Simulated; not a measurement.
## Single-point calculation, with input and output: TaN

- system: TaN (Fm-3m, 2 atoms in the cell)
- method: DFT, PBE, PAW with the program's default frozen-core files, scalar-relativistic, no spin polarisation

It belongs to a series of runs on one base structure; here: volume scaled by 1, to set the pressure. Figures and captions count atoms from 1; the log counts them from 0 in places.

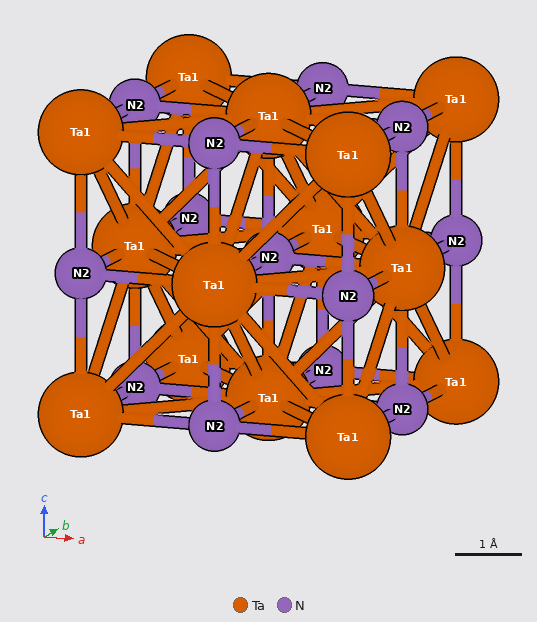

**Figure 1.** The structure (ball-and-stick view of the cell 4 times as large as that of the calculation, set on its symmetry axes, seen slightly off an axis; atoms are numbered from 1 in the order of the input).

### The input
```yaml
crystal:
  lattice:
    - [0.0, 2.2087370793, 2.2087370793]
    - [2.2087370793, 0.0, 2.2087370793]
    - [2.2087370793, 2.2087370793, 0.0]
  atoms:
    - { symbol: Ta, position: [0.0, 0.0, 0.0] }
    - { symbol: "N", position: [0.5, 0.5, 0.5] }
kpoints:
  mp_grid: { grid: [15, 15, 15] }
scf:
  occupations: { method: fermi_dirac, width: 0.08 }
hamiltonian:
  xc: pbe
  pseudopotentials: { kind: paw }
output:
  forces: true
  stress: true
  eigenvalues: true
  write_density: true
  write_potential: true
  elf: true
  volumetric_format: npy
```

Launch command:
```bash
dft run input.yaml --threads 1 --pin off --max-ram 3584MiB --backend cpu --events-out ev --progress --plain --runs-dir out
```

### The program's output
```
Engine: dft, x86_64-unknown-linux-gnu
Pseudopotentials: kind: paw
Pseudopotential: Ta, paw, valence charge 13, recommended cutoff 420 eV (normal), Ta.paw
Pseudopotential: N, paw, valence charge 5, recommended cutoff 420 eV (normal), N.paw
Functional definition: PBE
  parameter kappa = 0.804
  parameter beta = 0.06672455060314922
  exchange = pbe_x(kappa = kappa, mu = beta*pi^2/3)
  correlation = pbe_c(beta = beta)
Crystal: 2 atoms, lattice volume = 21.551 Å³
Basis set: ecut = 420 eV, 411 PW (Γ), exchange–correlation on 48×48×48 points (8 copies of the dense FFT grid, shifted against one another)
Bands: 13, of which v1, the nominal top of the filled ones, is band 9 counted from 1 (8 counted from 0)
Symmetry: 48 space group operations
Space group: Fm-3m (ITA 225), of the structure as read, at distance tolerance 2.8e-5 Å
k-points: 120 of 3375
Non-local potential: Ta, projectors of the file, l = 0: 3, l = 1: 2, l = 2: 2, l = 3: 1
Non-local potential: N, projectors of the file, l = 0: 2, l = 1: 2, l = 2: 1
PAW form: soft (Blöchl's): semilocal exchange-correlation on the pseudo side does not see the compensation charge
PAW one-centre angular grid: Ta, 590 points (default); XC on 64 Gauss nodes
PAW one-centre angular grid: N, 110 points (default); XC on 64 Gauss nodes
Initial density: superposition of atomic densities (neutral atoms: chi_scale 0, normalization atom), corrected by the library's trained network
Initial wavefunctions: pseudopotential atomic-orbital guess
Functional: x = pbe(κ = 0.804, μ = 0.2195149727645171), c = pbe(β = 0.06672455060314922)
SCF iter   1: F=—  HF=-10317.930112 eV  |F-HF|=—  |Δ(HF+E_count)|=         —  Δρ=1.76e-3  dr2=3.40e-4  ethr=1.77e-3  ⟨swp⟩=5.9  Hψ=18481  notcnv=0  defer=66
automatic band count: the SCF goes on with 17 bands, as 13 were too few: the levels above may hold too much charge
preconditioner: auto → none  [metal: Δε(μ)=0.056 eV  Ē_g=15.379 eV  σ=0.080 eV  W_gap=0.17  n_scr=8 (ndim 8)  ℏωp=25.3 eV  f_vac=0.000  D(μ)=0.72/eV (n_scr^D=0)  sad-step TF]
SCF iter   2: F=—  HF=-10317.929746 eV  |F-HF|=—  |Δ(HF+E_count)|=   3.66e-4  Δρ=1.03e-3  dr2=1.20e-4  ethr=1.89e-6  ⟨swp⟩=2.1  Hψ=3661  notcnv=0  defer=64
SCF iter   3: F=—  HF=-10317.929853 eV  |F-HF|=—  |Δ(HF+E_count)|=   1.08e-4  Δρ=2.64e-4  dr2=1.11e-5  ethr=6.68e-7  ⟨swp⟩=2.3  Hψ=2422  notcnv=0  defer=64
SCF iter   4: F=—  HF=-10317.929848 eV  |F-HF|=—  |Δ(HF+E_count)|=   4.98e-6  Δρ=1.44e-4  dr2=3.04e-6  ethr=6.18e-8  ⟨swp⟩=1.0  Hψ=1856  notcnv=0  defer=64
iter 5 did not close the SCF: its close was put off for the readings that it lacked (scf_convergence_deferred on its scf_iter line)
SCF iter   5: F=-10317.929848 eV  HF=-10317.929848 eV  |F-HF|=1.06e-8  |Δ(HF+E_count)|=   2.32e-7  Δρ=1.22e-5  dr2=2.11e-8  ethr=1.69e-8  ⟨swp⟩=1.6  Hψ=2095  notcnv=0  defer=64
SCF iter   6: F=-10317.929848 eV  HF=-10317.929848 eV  |F-HF|=1.02e-8  |Δ(HF+E_count)|=   2.13e-9  Δρ=1.25e-5  dr2=1.54e-8  ethr=1.17e-10  ⟨swp⟩=9.0  Hψ=11176  notcnv=0
SCF 1 converged in 6 iterations: F = -10317.929848 eV  dr2 = 1.54e-8
  greatest PAW one-centre occupation: 0.999 electrons in one spin orbital (limit 2), on the Ta atom at site 0 (counted from 0), in its partial waves of l = 0
```

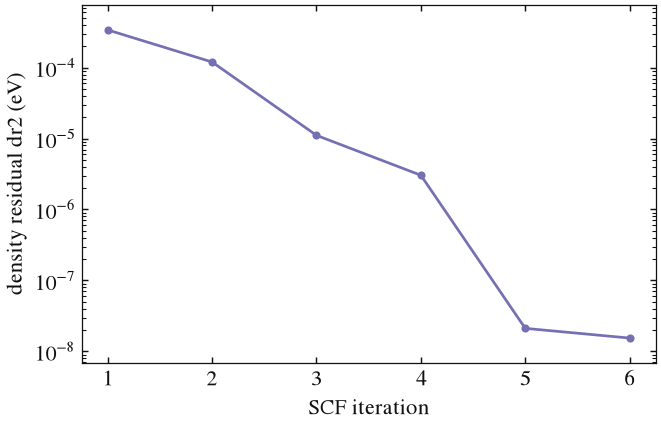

**Figure 2.** Convergence of the self-consistent field: density residual dr2 against the SCF iteration. The residual falls at every step.

```
SCF converged after 6 iterations
Free energy (F): -10317.929848 eV
Harris-Foulkes:  -10317.929848 eV  (|F-HF|=1.02e-8)
Internal energy: -10317.914234 eV  (E = F + TS)
E sigma→0 (E₀):  -10317.922041 eV
Entropy (-TS):   -0.015614 eV (-7.807 meV/atom)
Fermi energy:    21.393628 eV
--- Per-component energies (eV) ---
  E_band       = -49.238886
  E_kinetic    = 500.391451
  E_local      = -592.281812  (includes V_loc(G=0)·N_el)
  E_nonlocal   = 59.819049
  E_hartree    = 198.916960
  E_xc         = -279.952325
  E_vxc        = -282.417068  (∫ρ·V_xc dr)
  E_paw        = -8524.222319  (= ΣΔE_a)
  E_vpaw       = -132.584264  (= ΣTr[D̂ρ^β])
  E_aug_tail   = 0.000156  (compensation charges beyond the density's cutoff)
  E_ewald      = -1680.585393
  E_smearing   = -0.015614  (= −TS)
  E_closure    = 0.000000  (closes the sum)
  Σ components = -10317.929848   (vs F -10317.929848, Δ=0.00e0)
--- Forces (eV/Å), atoms counted from 1 ---
  atom   1  Ta    -0.00000000     0.00000000    -0.00000000
  atom   2  N      0.00000000    -0.00000000    -0.00000000
  max |Σ_I F_I| component: 1.89e-29 eV/Å
--- Stress (GPa, compression-positive) ---
       -0.090837      -0.000000      -0.000000
       -0.000000      -0.090837      -0.000000
       -0.000000       0.000000      -0.090837
  P = ⅓ Tr σ = -0.0908 GPa (-0.908 kbar)
--- Band table (eV; the first three rows and the last of 120) ---
  k-point 0: bands = ["-48.0918", "-14.3447", "-14.3447", "-14.3447", "2.6576", "17.6042", "17.6042", "17.6042", "19.3348", "19.3348", "19.3348", "21.4738", "21.4738", "22.7824", "30.5672", "45.2025", "45.2025"]
  k-point 1: bands = ["-48.0895", "-14.3825", "-14.3481", "-14.3481", "2.7616", "17.0408", "17.2333", "17.2333", "19.5079", "19.5079", "19.5744", "21.9039", "21.9039", "23.1148", "30.8923", "43.5505", "44.3823"]
  k-point 2: bands = ["-48.0831", "-14.4880", "-14.3578", "-14.3578", "3.0609", "15.9238", "16.4829", "16.4829", "19.9107", "19.9107", "19.9182", "22.9335", "22.9335", "23.9423", "31.7820", "41.1933", "42.6026"]
  k-point 119: bands = ["-48.0218", "-14.8477", "-14.8196", "-14.6255", "4.5391", "13.9172", "14.6386", "14.7203", "20.8496", "21.5925", "24.8407", "25.4100", "25.9380", "31.0841", "32.8017", "33.3227", "36.4121"]
```

### File rho_z.tsv
```
# z_ang	rho[e/angstrom^3]
# format = dft-planar-average/11
# lattice	0.000000000	2.208737079	2.208737079
# lattice	2.208737079	0.000000000	2.208737079
# lattice	2.208737079	2.208737079	0.000000000
# sites	2
# site	73	0.000000000	0.000000000	0.000000000
# site	7	2.208737079	2.208737079	2.208737079
0.000000	1.138692e0
0.130151	1.127623e0
0.260302	1.090067e0
0.390453	1.019262e0
0.520604	9.181126e-1
0.650755	8.047693e-1
0.780906	7.069403e-1
0.911058	6.493889e-1
1.041209	6.413579e-1
1.171360	6.705917e-1
1.301511	7.108335e-1
1.431662	7.397947e-1
1.561813	7.495456e-1
1.691964	7.397947e-1
1.822115	7.108335e-1
1.952266	6.705917e-1
2.082417	6.413579e-1
2.212568	6.493889e-1
2.342719	7.069403e-1
2.472871	8.047693e-1
2.603022	9.181126e-1
2.733173	1.019262e0
2.863324	1.090067e0
2.993475	1.127623e0
```

### File v_z.tsv
```
# z_ang	v_es[eV]	v_tot[eV]
# format = dft-planar-average/11
# xc	pbe
# density_cutoff_ev	1680
# datasets	Ta=:simpson_from_first_knot:soft	N=:simpson_from_first_knot:soft
# lattice	0.000000000	2.208737079	2.208737079
# lattice	2.208737079	0.000000000	2.208737079
# lattice	2.208737079	2.208737079	0.000000000
# sites	2
# site	73	0.000000000	0.000000000	0.000000000
# site	7	2.208737079	2.208737079	2.208737079
0.000000	1.220085e0	-1.345300e1
0.130151	1.615850e0	-1.300215e1
0.260302	2.749542e0	-1.170224e1
0.390453	4.450127e0	-9.731999e0
0.520604	6.492477e0	-7.350964e0
0.650755	8.525223e0	-4.967094e0
0.780906	1.008371e1	-3.099728e0
0.911058	1.097556e1	-1.980443e0
1.041209	1.129764e1	-1.528162e0
1.171360	1.123382e1	-1.548015e0
1.301511	1.096366e1	-1.837306e0
1.431662	1.066871e1	-2.180669e0
1.561813	1.053967e1	-2.335692e0
1.691964	1.066871e1	-2.180669e0
1.822115	1.096366e1	-1.837306e0
1.952266	1.123382e1	-1.548015e0
2.082417	1.129764e1	-1.528162e0
2.212568	1.097556e1	-1.980443e0
2.342719	1.008371e1	-3.099728e0
2.472871	8.525223e0	-4.967094e0
2.603022	6.492477e0	-7.350964e0
2.733173	4.450127e0	-9.731999e0
2.863324	2.749542e0	-1.170224e1
2.993475	1.615850e0	-1.300215e1
```

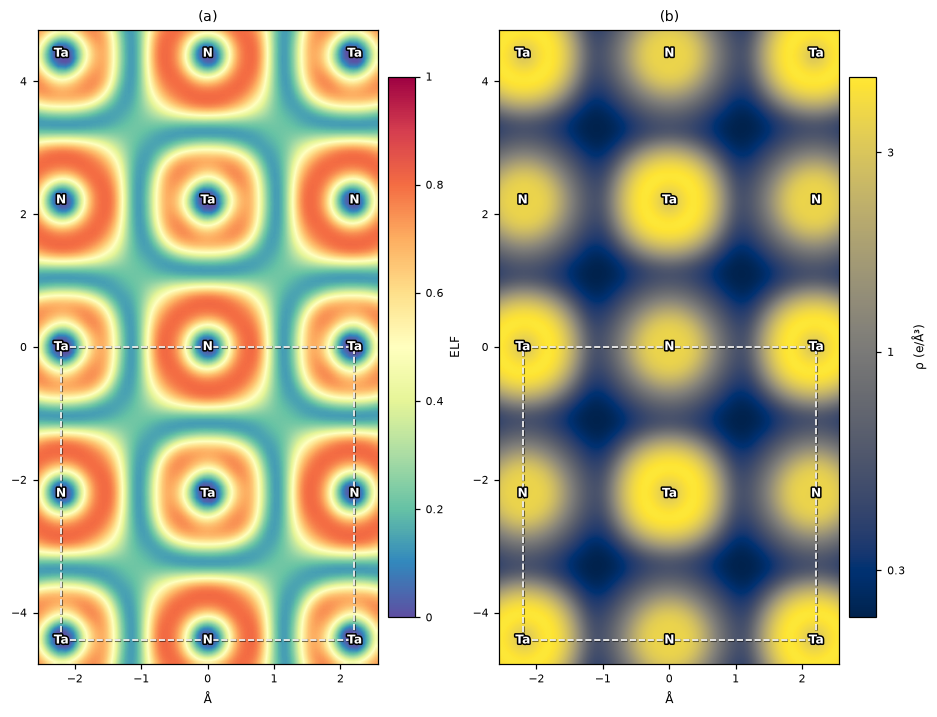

**Figure 3.** (a) electron localisation function; (b) valence pseudo-density on the (010) plane of the conventional cell. Ta–N (2.21 Å): ρ is about 0.53 e/Å³ halfway; the ELF is about 0.15 at the midpoint; no shared pair; the contact is polar. Ta–Ta (3.12 Å): ρ at the midpoint is about 0.23 e/Å³; the ELF is about 0.20 at the midpoint; no localised pair between them. Away from the nuclei the density in this plane falls to 0.23 e/Å³ at its lowest. The strong features right at Ta lie inside the PAW spheres (semicore, d or f shells) and say nothing about bonding. In a PAW calculation such maps are meaningful between the atoms, not at the nuclei.

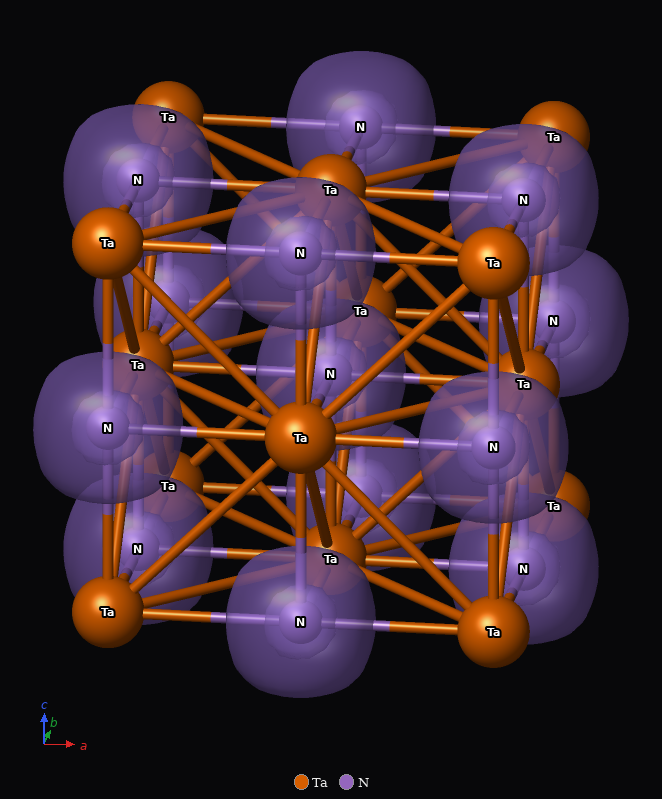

**Figure 4.** Isosurface of the electron localisation function at 0.65 (purple), seen at an oblique angle. Only the valence region is drawn (cores and ρ < 0.01 e/Å³ removed). Sticks mark near contacts. The outline is the cell set on symmetry axes. Along the contacts the grid gives the following. Ta–N (2.21 Å): the ELF is about 0.15 at the midpoint (a polar contact without a shared pair, in a metal). Ta–Ta (3.12 Å): the ELF is about 0.20 at the midpoint; no localised pair between them.

### Results in brief

| quantity | value |
| --- | --- |
| outcome | converged |
| space group (tolerance 0.01 Å) | Fm-3m (225) |
| electrons treated | 18 |
| free energy | −10317.9298 eV |
| Fermi energy | 21.394 eV |
| pressure | −0.09 GPa |
| largest force (length of the vector) | under 0.001 eV/Å |
| hardware | 1 thread of AMD EPYC (Zen 5), 64 GiB of memory available, shared host |
| wall time | 1.3 s |
| peak memory | 0.39 GiB |

### Notes

Spin–orbit coupling is left out, which matters for Ta.
